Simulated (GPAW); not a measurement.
# C2H3NO (SMILES OC1C=N1) at PBE-D3(0)/dzp (scalar-relativistic datasets, andersen dynamics)

We compute molecular dynamics of C2H3NO. The job is set up through an ASE script.

Program for the calculation: GPAW 26.7.0.

3 further runs of the same task are left out: 1 that didn't finish, 2 set aside as unsound or not needed. Runs told in other sessions of the task aren't counted.

## 1. The system as given

C2H3NO: 7 atoms, total charge 0, spin state singlet. SMILES: `OC1C=N1`. The coordinates come from a GFN2-xTB relaxation. This is one conformer, not always the lowest. The run starts from this shape.

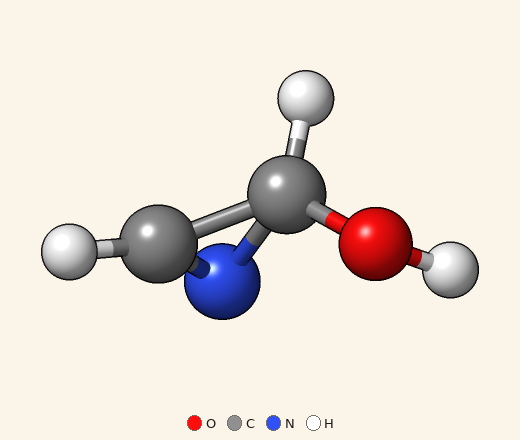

Viewed from a chosen angle; oxygen red, carbon grey, nitrogen blue, hydrogen white.

## 2. A short trajectory at PBE-D3(0)/dzp (scalar-relativistic datasets, andersen dynamics)

Contents of c2h3no.sdf:

```

     RDKit          3D

  7  7  0  0  0  0  0  0  0  0999 V2000
   -0.3742    1.0653   -0.8439 O   0  0  0  0  0  0  0  0  0  0  0  0
   -0.1185    0.2781    0.2618 C   0  0  2  0  0  0  0  0  0  0  0  0
    0.7651   -0.8611    0.1280 C   0  0  0  0  0  0  0  0  0  0  0  0
   -0.4481   -1.1751    0.2073 N   0  0  0  0  0  0  0  0  0  0  0  0
   -1.3273    1.1595   -0.9673 H   0  0  0  0  0  0  0  0  0  0  0  0
   -0.2452    0.7735    1.2214 H   0  0  0  0  0  0  0  0  0  0  0  0
    1.7482   -1.2402   -0.0073 H   0  0  0  0  0  0  0  0  0  0  0  0
  2  1  1  0
  3  2  1  0
  4  3  2  0
  4  2  1  0
  5  1  1  0
  2  6  1  1
  7  3  1  0
M  END
$$$$
```

Contents of c2h3no.py:

```python
import numpy as np
from ase import units
from ase.calculators.mixing import SumCalculator
from ase.io import read
from ase.md.andersen import Andersen
from ase.md.velocitydistribution import MaxwellBoltzmannDistribution, Stationary, ZeroRotation
from dftd3.ase import DFTD3
from gpaw import GPAW

# Structure
atoms = read('c2h3no.sdf')
atoms.center(vacuum=4.0)

# Calculator
gpaw_calc = GPAW(mode='lcao',
                 basis='dzp',
                 h=0.16,
                 xc='PBE',
                 occupations={'name': 'fermi-dirac', 'width': 0.02},
                 maxiter=100,
                 poissonsolver={'name': 'MomentCorrectionPoissonSolver', 'poissonsolver': 'fast', 'moment_corrections': 4},
                 symmetry='off',
                 txt='c2h3no.txt')
atoms.calc = SumCalculator([DFTD3(method='PBE', damping='d3zero'), gpaw_calc])

rng = np.random.default_rng(479)
MaxwellBoltzmannDistribution(atoms, temperature_K=800, rng=rng)
Stationary(atoms)
ZeroRotation(atoms)
dyn = Andersen(atoms, timestep=0.5 * units.fs, temperature_K=800, andersen_prob=0.05, rng=rng, trajectory='md.traj', logfile='-')
dyn.run(20)
```

The run is started by

```bash
$ python c2h3no.py > c2h3no.log
```

Output:

```text
c2h3no.py:27: DeprecationWarning: Use thermalize_momenta
  MaxwellBoltzmannDistribution(atoms, temperature_K=800, rng=rng)
Time[ps]      Etot[eV]     Epot[eV]     Ekin[eV]    T[K]
0.0000         -39.1147     -39.6450       0.5304   586.1
0.0005         -39.1153     -39.6535       0.5382   594.8
0.0010         -39.1200     -39.6503       0.5302   586.0
0.0015         -39.0510     -39.6483       0.5973   660.1
0.0020         -39.0510     -39.6403       0.5893   651.3
0.0025         -39.0280     -39.6294       0.6014   664.6
0.0030         -39.2411     -39.6174       0.3763   415.9
0.0035         -39.3803     -39.6068       0.2265   250.3
0.0040         -39.3764     -39.6038       0.2274   251.3
0.0045         -39.3438     -39.6101       0.2663   294.3
0.0050         -39.4014     -39.6154       0.2140   236.5
0.0055         -39.3147     -39.6090       0.2942   325.2
0.0060         -39.3146     -39.6025       0.2879   318.2
0.0065         -39.2354     -39.5936       0.3581   395.8
0.0070         -39.2493     -39.5835       0.3342   369.3
0.0075         -39.2491     -39.5782       0.3291   363.8
0.0080         -39.2491     -39.5800       0.3310   365.8
0.0085         -39.2234     -39.5353       0.3119   344.7
0.0090         -39.2229     -39.4995       0.2766   305.7
0.0095         -39.2211     -39.4770       0.2559   282.8
0.0100         -39.2212     -39.4746       0.2534   280.1
```

c2h3no.txt, shortened:

```text
[...]
Number of symmetries: 1
[...]
  Number of IBZ points: 1
[...]
basis functions: 67
Spin-components: 1 (collinear spins)
Bands:           18
[...]
  Valence electrons: 22.0
[...]
  Grid points: [68 64 64]
  Charge: 0.0  # |e|
[...]
    cutoffs:
[...]
occupation numbers:
  Fermi-Dirac:
[...]
|iter     |     time |      energy | eigst |  dens |
[...]
|iter:   1| 00:01:54 |  -39.445093 |      c|       |
[...]
Converged in 7 steps
[...]
dipole moment: (0.120452, 0.200533, 0.127889)  # |e|*Ang
Fermi level: -5.313
[...]
|iter:   7| 00:02:04 |  -39.441839c|      c| -4.21c|
Converged in 7 steps
[...]
Energy contributions relative to reference atoms: (reference = -5615.300523)
Energy contributions:
  Kinetic:          27.259937
  Coulomb:         -29.926621
  Zero:              0.313854
  External:          0.000000
  Xc:              -37.089009
  Entropy:          -0.000000
  Spinorbit:         0.000000
  ----------------------------
  Free energy:     -39.441839
  Extrapolated:    -39.441839
dipole moment: (0.117639, 0.206628, 0.128956)  # |e|*Ang
Fermi level: -5.313
Eigenvalues  # (at kpt = [0.000, 0.000, 0.000])
| band index |      eig [eV] | occ [0-2] |
|------------|---------------|-----------|
|          0 |       -26.596 |     2.000 |
|        ... |               |           |
|          3 |       -14.648 |     2.000 |
|          4 |       -12.876 |     2.000 |
|          5 |       -11.298 |     2.000 |
|          6 |       -10.220 |     2.000 |
|          7 |        -9.176 |     2.000 |
|          8 |        -7.561 |     2.000 |
|          9 |        -7.116 |     2.000 |
|         10 |        -5.791 |     2.000 |
|         11 |        -1.779 |     0.000 |
|         12 |         1.448 |     0.000 |
[...]
Gap: 4.012 eV
Transition (v -> c):
[...]
Forces  # eV/Ang
|        x |        y |        z |
|----------|----------|----------|
|  0.40947 |  0.42138 | -0.00812 |  # O    0
|  1.71273 | -1.32474 |  2.33823 |  # C    1
| -2.95719 |  1.34020 |  0.96516 |  # C    2
|  1.01683 | -0.31837 | -0.31929 |  # N    3
| -1.30606 |  0.76179 | -0.38755 |  # H    4
|  0.21260 | -0.41614 | -2.41765 |  # H    5
|  0.93680 | -0.51556 | -0.21850 |  # H    6
Force computation time: 0.222  # s
timing:  # [seconds]
  Total:  124.714  # ━━━━━━━━━━━━━━━━━━━━━━━━━━━━━━━━━━━━━━━━━━━━━━━━━━━━━━━━
  Init:     9.966  # ━━━━╸
  SCF:     92.901  # ━━━━━━━━━━━━━━━━━━━━━━━━━━━━━━━━━━━━━━━━━╸
  Forces:   4.657  # ━━
  Move:    17.043  # ━━━━━━━╸
```

Run time: 2.1 min. Hardware: 1 thread of Intel Xeon 6975P-C (Granite Rapids), shared host; peak memory 0.98 GiB.

The path in brief:

```csv
step,potential energy change (eV),largest force (eV/Å),temperature (K)
0,0.0000,2.9697,586
1,-0.0085,3.3747,595
2,-0.0053,3.7237,586
3,-0.0033,3.9743,660
4,0.0047,4.1259,651
5,0.0156,4.1370,665
6,0.0277,4.0687,416
7,0.0383,3.8787,250
8,0.0412,3.5824,251
9,0.0349,3.2003,294
10,0.0296,2.9828,237
11,0.0361,2.6976,325
12,0.0425,2.3517,318
13,0.0515,2.0874,396
14,0.0616,2.2581,369
15,0.0668,2.3226,364
16,0.0650,2.2861,366
17,0.1097,2.5126,345
18,0.1455,2.7724,306
19,0.1681,3.0095,283
20,0.1704,3.3795,280
```

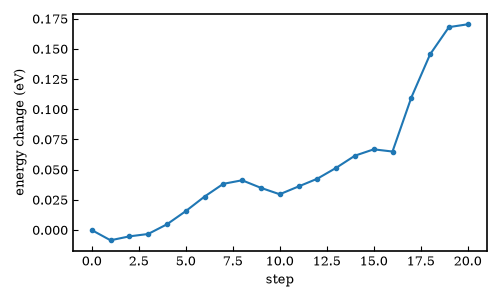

Energy along the run.
